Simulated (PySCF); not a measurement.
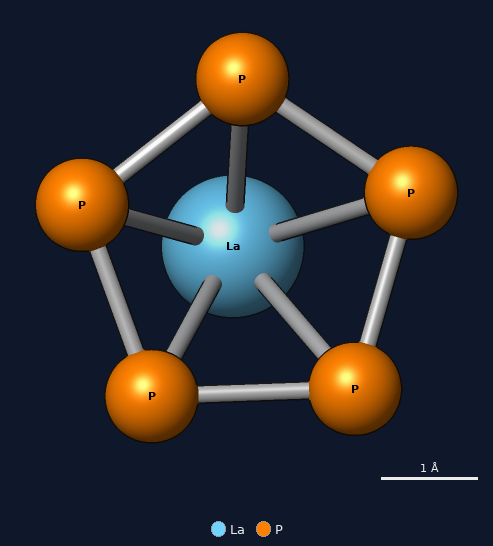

*The structure (ball-and-stick view, seen on its broad side). Sticks mark near contacts.*

Bond lengths as drawn: La–P 3.07 Å and P–P 2.14 Å.

Single-point calculation, with input and output: LaP$_{5}$ (charge +3)

The run: single-point calculation of LaP$_{5}$, charge +3. Method and program: RKS PBE0, La def2-SVP with ECP46, P def2-SVP; non-relativistic Hamiltonian with a scalar-relativistic core potential; density fitting (PySCF 2.14.0).

The input
```python
mol = gto.M(atom='''
La    -0.00000     0.00000    -1.32191
P      1.82100     0.00002     1.14614
P      0.56270     1.73188     1.14614
P     -1.47323     1.07034     1.14614
P     -1.47320    -1.07037     1.14614
P      0.56274    -1.73186     1.14614''',
    basis={'La': 'def2-SVP', 'P': 'def2-SVP'},
    ecp={'La': 'def2-SVP'},
    charge=3, spin=0)
mf = dft.RKS(mol, xc='PBE0')
mf.grids.atom_grid = (50, 194)  # f atoms: at least (60, 302), unpruned
mf = mf.density_fit()  # La def2-universal-JKFIT, P def2-universal-JKFIT
mf.conv_tol = 1e-08; mf.max_cycle = 80
mf.kernel(dm0)
```

The script is an equivalent of the set-up of the self-consistent field. The run itself was carried out by a driver, which started from the orbitals of the step before it where there was one and computed the further properties.

Launched with:
```bash
OMP_NUM_THREADS=2 python <driver script>
```

What the program printed
```
RuntimeError: Electron number 83 and spin 0 are not consistent
Note mol.spin = 2S = Nalpha - Nbeta, not 2S+1
```

Outcome

| quantity | value |
| --- | --- |
| outcome | refused by the program |
| hardware | 2 threads of Arm Neoverse V1, 24 GiB of memory available, shared host |

Some settings of this run were drawn to be unusual or wrong. The program refused the input: “Electron number 83 and spin 0 are not consistent Note mol.spin = 2S = Nalpha - Nbeta, not 2S+1”
